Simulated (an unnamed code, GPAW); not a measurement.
# A 6-layer slab of Y(0001): converging a work function, part 2 of 3

Wanted: a convergence study on the slab a 6-layer slab of Y(0001).

GPAW 26.7.0 and the unnamed code; unnamed-code plane waves; slab in vacuum with a dipole correction, relaxation (the session's first sound run).

So far, upper work function (eV): step 2 (relaxation) 3.35.

## 3. Plane waves, PBE

The work function is the vacuum plateau of the electrostatic potential less the Fermi level; a dipole layer lets the two faces have plateaus of their own.

This step: GPAW, PAW setups; slab in vacuum (GPAW 26.7.0).

The input, run.py:

```python
import json
import numpy as np
from ase import Atoms
from gpaw import GPAW, PW

slab = Atoms(
    ['Y', 'Y', 'Y', 'Y', 'Y', 'Y'],
    positions=[
        [3.65000, 2.10733, 7.00000],
        [0.00000, 0.00000, 9.86707],
        [3.65000, 2.10733, 12.73415],
        [0.00000, -0.00000, 15.58251],
        [3.65000, 2.10733, 18.45830],
        [0.00000, -0.00000, 21.23317]],
    cell=[[3.65, 0.0, 0.0], [1.825, 3.16099, 0.0], [0.0, 0.0, 28.33538]],
    pbc=[True, True, False])

slab.calc = GPAW(mode=PW(400), xc='PBE', kpts={'size': (10, 10, 1), 'gamma': True},
                 occupations={'name': 'fermi-dirac', 'width': 0.1}, nbands='160%',
                 convergence={'density': 1e-05}, maxiter=200,
                 poissonsolver={'dipolelayer': 'xy'},
                 symmetry={'tolerance': 1e-3}, txt='slab.txt')
result = {}
energy = slab.get_potential_energy()
fermi = slab.calc.get_fermi_level()
v = slab.calc.get_electrostatic_potential().mean((0, 1)) - fermi
n = slab.calc.get_pseudo_density().mean((0, 1))
L = slab.cell[2, 2]
z = np.arange(len(v)) * L / len(v)
low, high = slab.positions[:, 2].min(), slab.positions[:, 2].max()
below, above = np.interp([low - 4.8, high + 4.8], z, v)
slopes = [np.interp(x, z, np.gradient(v, z)) for x in (low - 4.8, high + 4.8)]
eps = np.array([[slab.calc.get_eigenvalues(k, s) for k in range(len(slab.calc.get_ibz_k_points()))]
                for s in range(slab.calc.get_number_of_spins())]) - fermi
top, bottom = eps[eps < 0].max(), eps[eps > 0].min()
dipole = slab.get_dipole_moment()[2]
print(f'energy {energy:.4f} eV, Fermi level {fermi:.4f} eV, dipole {dipole:.5f} e A')
print(f'potential 4.8 A off the faces, from the Fermi level: lower {below:.4f} eV, upper {above:.4f} eV')
print(f'slope of the potential there: lower {slopes[0]:.5f}, upper {slopes[1]:.5f} eV/A')
print(f'nearest levels on the mesh: {top:.4f} and {bottom:.4f} eV')
print('magnetic moment', round(slab.get_magnetic_moment(), 3))
result.update(energy=energy, fermi=fermi, dipole=dipole, below=below, above=above, slopes=slopes, edges=[top, bottom],
              z=z.tolist(), v=v.tolist(), n=n.tolist(), positions=slab.positions.tolist(),
              forces=slab.get_forces(apply_constraint=False).tolist(), moments=slab.get_magnetic_moments().tolist())
json.dump(result, open('result.json', 'w'))
```

Run with:

```
> OMP_NUM_THREADS=1 OPENBLAS_NUM_THREADS=1 python run.py
```

Output:

```text
energy -26.6507 eV, Fermi level 2.6764 eV, dipole 0.00107 e A
potential 4.8 A off the faces, from the Fermi level: lower 3.3715 eV, upper 3.3546 eV
slope of the potential there: lower -0.00638, upper 0.00650 eV/A
nearest levels on the mesh: -0.0051 and 0.0082 eV
magnetic moment 0.0
```

Numbers from this step:

```
dipole along the normal                    : 0.001070 e·Å
levels nearest the Fermi level on the mesh : -0.005087, 0.008164 eV from the Fermi level
upper work function                        : 3.355 eV
```

The electrostatic potential energy of an electron (without an applied field's), less the Fermi level, planar mean oscillates, so the rows of the table below give means over windows of 2.83 Å about each position, cut where the curve ends. Its maxima inside the range that stand out by 2 % of the span (Å: eV): 8.4: 0.923, 11.3: 0.750, 14.2: 0.741, 17.0: 0.771, 19.8: 0.612. Its minima: 7.0: -17.7, 9.9: -17.3, 12.7: -17.3, 15.5: -17.3, 18.5: -17.2, 21.2: -17.6.

Electrostatic potential energy of an electron (without an applied field's), less the Fermi level, planar mean against z; means over each step:

```
z (Å)  electrostatic potential energy of an electron (without an applied field's), less the Fermi level, planar mean (eV)
 1.42                                                                                                                3.37
 4.25                                                                                                                2.83
 7.08                                                                                                               -6.77
 9.91                                                                                                               -6.39
12.73                                                                                                               -6.47
15.57                                                                                                               -6.48
18.39                                                                                                               -6.39
21.23                                                                                                               -6.78
24.05                                                                                                                2.88
26.88                                                                                                                3.36
```

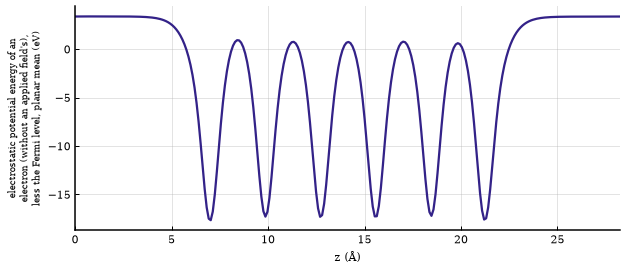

Electrostatic potential energy of an electron (without an applied field's), less the Fermi level, planar mean against z.

The pseudo valence density, planar mean oscillates, so the rows of the table below give means over windows of 2.94 Å about each position, cut where the curve ends. Its maxima inside the range that stand out by 2 % of the span (Å: e/Å³): 6.9: 0.781, 9.9: 0.796, 12.8: 0.781, 15.5: 0.787, 18.5: 0.796, 21.2: 0.793. Its minima: 8.4: 0.102, 11.3: 0.0997, 14.1: 0.103, 17.0: 0.0985, 19.9: 0.112.

Pseudo valence density, planar mean against z; means over each step:

```
z (Å)  pseudo valence density, planar mean (e/Å³)
 1.47                                      5.4e-5
 4.41                                      0.0141
 7.35                                       0.325
10.29                                       0.328
13.23                                       0.329
16.17                                       0.328
19.11                                       0.338
22.05                                       0.282
24.99                                     0.00181
27.93                                      9.0e-6
```

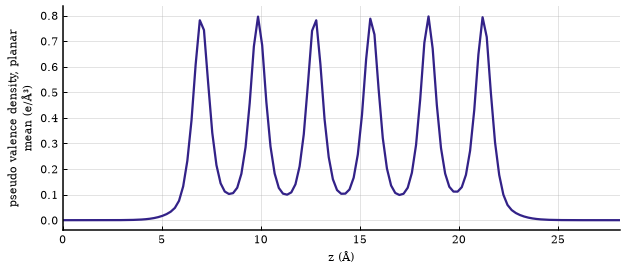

Pseudo valence density, planar mean against z.

Force by atom:

```
atom  x (eV/Å)  y (eV/Å)  z (eV/Å)   size
  Y1     0.000     0.000     0.175  0.175
  Y2     0.000     0.000    -0.177  0.177
  Y3     0.000     0.000     0.004  0.004
  Y4     0.000     0.000     0.000  0.000
  Y5     0.000     0.000    -0.003  0.003
  Y6     0.000     0.000    -0.004  0.004
```

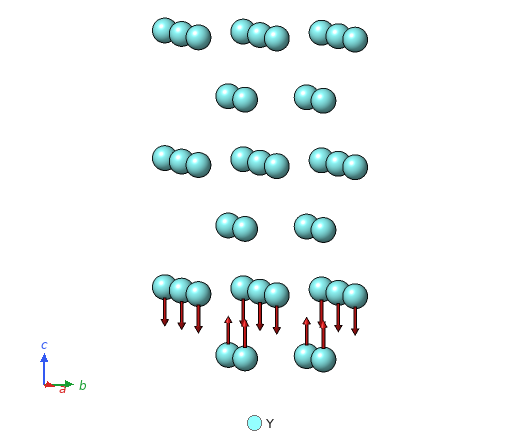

Force as arrows, the longest 0.177 eV/Å. 2×2×1 cells are drawn. Some periodic images of atoms are drawn too.

The potential is flat to 0.007 eV/Å where it is read, so the vacuum is wide enough. The geometry is the other program's minimum; here the largest force on a free atom is 0.0037 eV/Å.

## 4. Cutoff 200

The cutoff limits how sharply the smooth valence waves can vary, which tells mostly near the atoms.

run.py, as its differences from that of step 3:

```diff
@@ -17,3 +17,3 @@
 
-slab.calc = GPAW(mode=PW(400), xc='PBE', kpts={'size': (10, 10, 1), 'gamma': True},
+slab.calc = GPAW(mode=PW(200), xc='PBE', kpts={'size': (10, 10, 1), 'gamma': True},
                  occupations={'name': 'fermi-dirac', 'width': 0.1}, nbands='160%',
```

Output:

```text
energy -24.6369 eV, Fermi level 2.6847 eV, dipole 0.00104 e A
potential 4.8 A off the faces, from the Fermi level: lower 3.3717 eV, upper 3.3567 eV
slope of the potential there: lower -0.00688, upper 0.00725 eV/A
nearest levels on the mesh: -0.0063 and 0.0061 eV
magnetic moment 0.0
```

The run finished. A setting was moved off its sound value on purpose, so it serves as a test and not as the result.

The fault put into the input: a cutoff under that of the base run: the energy of the cell lies 2.0 eV from the base value (ecut = 200).

Side by side:

```
                quantity  this run  sound run  difference
upper work function (eV)    3.3567     3.3546     0.00214
lower work function (eV)    3.3717     3.3715      1.7e-4
```

## 5. Cutoff 300

The cutoff limits how sharply the smooth valence waves can vary, which tells mostly near the atoms.

run.py, as its differences from that of step 4:

```diff
@@ -17,3 +17,3 @@
 
-slab.calc = GPAW(mode=PW(200), xc='PBE', kpts={'size': (10, 10, 1), 'gamma': True},
+slab.calc = GPAW(mode=PW(300), xc='PBE', kpts={'size': (10, 10, 1), 'gamma': True},
                  occupations={'name': 'fermi-dirac', 'width': 0.1}, nbands='160%',
```

Output:

```text
energy -26.4122 eV, Fermi level 2.6775 eV, dipole 0.00106 e A
potential 4.8 A off the faces, from the Fermi level: lower 3.3730 eV, upper 3.3568 eV
slope of the potential there: lower -0.00644, upper 0.00662 eV/A
nearest levels on the mesh: -0.0051 and 0.0083 eV
magnetic moment 0.0
```

The run finished. A setting was moved off its sound value on purpose, so it serves as a test and not as the result.

The fault put into the input: a cutoff under that of the base run: the energy of the cell lies 0.24 eV from the base value (ecut = 300).

The two runs compared:

```
                quantity  this run  sound run  difference
upper work function (eV)    3.3568     3.3546     0.00221
lower work function (eV)    3.3730     3.3715     0.00151
```

## 6. Cutoff 700: ecut = 700

The cutoff limits how sharply the smooth valence waves can vary, which tells mostly near the atoms.

run.py, as its differences from that of step 5:

```diff
@@ -17,3 +17,3 @@
 
-slab.calc = GPAW(mode=PW(300), xc='PBE', kpts={'size': (10, 10, 1), 'gamma': True},
+slab.calc = GPAW(mode=PW(700), xc='PBE', kpts={'size': (10, 10, 1), 'gamma': True},
                  occupations={'name': 'fermi-dirac', 'width': 0.1}, nbands='160%',
```

Output:

```text
energy -26.7717 eV, Fermi level 2.6766 eV, dipole 0.00105 e A
potential 4.8 A off the faces, from the Fermi level: lower 3.3706 eV, upper 3.3543 eV
slope of the potential there: lower -0.00636, upper 0.00651 eV/A
nearest levels on the mesh: -0.0049 and 0.0083 eV
magnetic moment 0.0
```

This step gave:

| Quantity | Value |
| --- | --- |
| dipole along the normal | 0.001053 e·Å |
| levels nearest the Fermi level on the mesh | -0.004928, 0.008276 eV from the Fermi level |
| upper work function | 3.354 eV |
| lower work function | 3.371 eV |

The electrostatic potential energy of an electron (without an applied field's), less the Fermi level, planar mean oscillates, so the rows of the table below give means over windows of 2.83 Å about each position, cut where the curve ends. Its maxima inside the range that stand out by 2 % of the span (Å: eV): 8.4: 0.935, 11.3: 0.750, 14.2: 0.741, 17.0: 0.772, 19.8: 0.612. Its minima: 7.0: -17.7, 9.8: -17.0, 12.8: -17.2, 15.6: -17.3, 18.5: -17.2, 21.3: -17.5.

The electrostatic potential energy of an electron (without an applied field's), less the Fermi level, planar mean by z; means over each step:

```
z (Å)  electrostatic potential energy of an electron (without an applied field's), less the Fermi level, planar mean (eV)
 1.42                                                                                                                3.37
 4.25                                                                                                                2.83
 7.08                                                                                                               -6.77
 9.91                                                                                                               -6.39
12.73                                                                                                               -6.47
15.57                                                                                                               -6.48
18.39                                                                                                               -6.38
21.23                                                                                                               -6.78
24.05                                                                                                                2.88
26.88                                                                                                                3.36
```

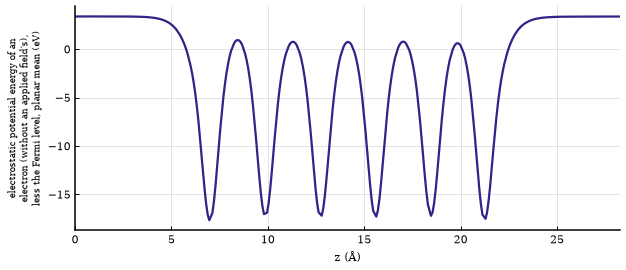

Electrostatic potential energy of an electron (without an applied field's), less the Fermi level, planar mean, plotted against z.

The pseudo valence density, planar mean oscillates, so the rows of the table below give means over windows of 2.91 Å about each position, cut where the curve ends. Its maxima inside the range that stand out by 2 % of the span (Å: e/Å³): 7.0: 0.792, 9.9: 0.796, 12.8: 0.786, 15.5: 0.791, 18.5: 0.797, 21.2: 0.796. Its minima: 8.4: 0.102, 11.3: 0.0997, 14.1: 0.103, 17.0: 0.0985, 19.9: 0.111.

Table of pseudo valence density, planar mean by z; means over each step:

```
z (Å)  pseudo valence density, planar mean (e/Å³)
 1.46                                      5.1e-5
 4.37                                      0.0127
 7.28                                       0.326
10.19                                       0.329
13.10                                       0.330
16.01                                       0.329
18.91                                       0.335
21.83                                       0.301
24.73                                     0.00283
27.65                                      1.3e-5
```

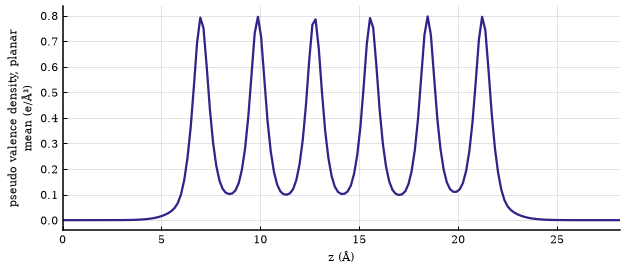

Pseudo valence density, planar mean against z.

Force by atom:

```
atom  x (eV/Å)  y (eV/Å)  z (eV/Å)   size
  Y1     0.000     0.000     0.177  0.177
  Y2     0.000     0.000    -0.176  0.176
  Y3     0.000     0.000     0.005  0.005
  Y4     0.000     0.000     0.001  0.001
  Y5     0.000     0.000    -0.002  0.002
  Y6     0.000     0.000    -0.004  0.004
```

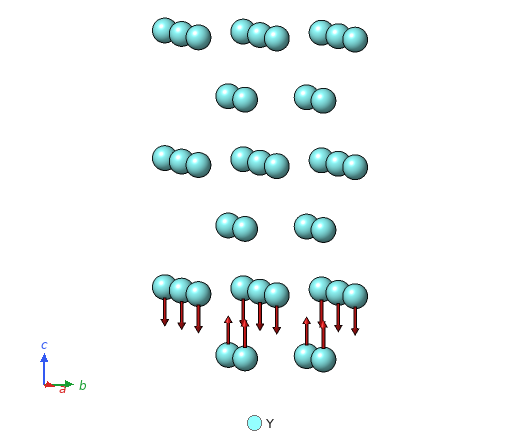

Force as arrows, the longest 0.177 eV/Å. 2×2×1 cells are drawn. Some periodic images of atoms are drawn too.

The upper face's work function is 3.354 eV, against 3.355 eV in the first plane-wave PBE run at this geometry.

## 7. K mesh 3×3

The mesh in the plane samples the bands: a metal's Fermi level needs it dense, and band edges must lie on it.

run.py, as its differences from that of step 6:

```diff
@@ -17,3 +17,3 @@
 
-slab.calc = GPAW(mode=PW(700), xc='PBE', kpts={'size': (10, 10, 1), 'gamma': True},
+slab.calc = GPAW(mode=PW(400), xc='PBE', kpts={'size': (3, 3, 1), 'gamma': True},
                  occupations={'name': 'fermi-dirac', 'width': 0.1}, nbands='160%',
```

Output:

```text
energy -26.4729 eV, Fermi level 2.6312 eV, dipole 0.00051 e A
potential 4.8 A off the faces, from the Fermi level: lower 3.4340 eV, upper 3.4260 eV
slope of the potential there: lower -0.00629, upper 0.00634 eV/A
nearest levels on the mesh: -0.0194 and 0.0929 eV
magnetic moment 0.0
```

The run finished with changed settings (kpts = [3, 3]); it serves as a test.

Side by side:

```
                quantity  this run  sound run  difference
upper work function (eV)    3.4260     3.3546      0.0714
lower work function (eV)    3.4340     3.3715      0.0625
```

The two runs differ clearly in the upper work function: 3.43 eV against 3.35 eV.

## 8. K mesh 6×6

The mesh in the plane samples the bands: a metal's Fermi level needs it dense, and band edges must lie on it.

run.py, as its differences from that of step 7:

```diff
@@ -17,3 +17,3 @@
 
-slab.calc = GPAW(mode=PW(400), xc='PBE', kpts={'size': (3, 3, 1), 'gamma': True},
+slab.calc = GPAW(mode=PW(400), xc='PBE', kpts={'size': (6, 6, 1), 'gamma': True},
                  occupations={'name': 'fermi-dirac', 'width': 0.1}, nbands='160%',
```

Output:

```text
energy -26.6722 eV, Fermi level 2.6813 eV, dipole 0.00101 e A
potential 4.8 A off the faces, from the Fermi level: lower 3.3729 eV, upper 3.3569 eV
slope of the potential there: lower -0.00662, upper 0.00670 eV/A
nearest levels on the mesh: -0.0126 and 0.0557 eV
magnetic moment 0.0
```

The run finished with changed settings (kpts = [6, 6]); it serves as a test.

Side by side:

```
                quantity  this run  sound run  difference
upper work function (eV)    3.3569     3.3546     0.00229
lower work function (eV)    3.3729     3.3715     0.00133
```

## 9. K mesh 15×15: kpts = [15, 15]

The mesh in the plane samples the bands: a metal's Fermi level needs it dense, and band edges must lie on it.

run.py, as its differences from that of step 8:

```diff
@@ -17,3 +17,3 @@
 
-slab.calc = GPAW(mode=PW(400), xc='PBE', kpts={'size': (6, 6, 1), 'gamma': True},
+slab.calc = GPAW(mode=PW(400), xc='PBE', kpts={'size': (15, 15, 1), 'gamma': True},
                  occupations={'name': 'fermi-dirac', 'width': 0.1}, nbands='160%',
```

Output:

```text
energy -26.6485 eV, Fermi level 2.6762 eV, dipole 0.00102 e A
potential 4.8 A off the faces, from the Fermi level: lower 3.3712 eV, upper 3.3549 eV
slope of the potential there: lower -0.00636, upper 0.00648 eV/A
nearest levels on the mesh: -0.0011 and 0.0083 eV
magnetic moment 0.0
```

This step gave:

```
dipole along the normal                    : 0.001024 e·Å
levels nearest the Fermi level on the mesh : -0.001141, 0.008299 eV from the Fermi level
upper work function                        : 3.355 eV
```

The upper face's work function is 3.355 eV, against 3.355 eV in the first plane-wave PBE run at this geometry.

(Continued in part 3 of 3.)

[Logs are printed without paths, hosts, clocks, repeated set-up lines and the standing remarks that a program may print on its own settings, such as how far it seeks lower states.]

[Hosts, paths, dates, database ids (printed as entryN), source tags and the programs' standing remarks are cut or masked in the printed files.]
